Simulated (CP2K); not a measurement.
# Core excitations of methane at the C K edge

Methane (CH₄) as a free molecule: its C 1s excitations, computed by linear-response time-dependent DFT in CP2K (PBE with 45 % exact exchange, aug-cc-pVTZ basis) at a relaxed geometry; the core level is corrected by the GW2X method. Each line is drawn as a Gaussian of 0.5 eV full width. The dashed line marks the ionisation threshold.

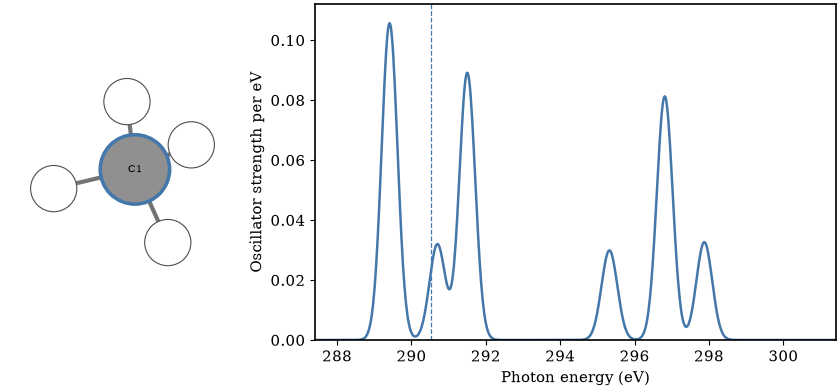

The first maximum lies at 289.4 eV, 1.1 eV below the threshold at 290.5 eV. C 1s lines computed in this way lie anywhere from about right to 2.5 eV too high, depending on the molecule; vibrations are left out. Past the threshold the finite basis replaces the continuum by separate lines, which shouldn't be read one by one.

Run time: 10 s on 2 threads of Arm Neoverse V1, shared host (CP2K, core-level spectrum, PBEh(45%), all-electron, CH4, 5 atoms, basis aug-cc-pVTZ).
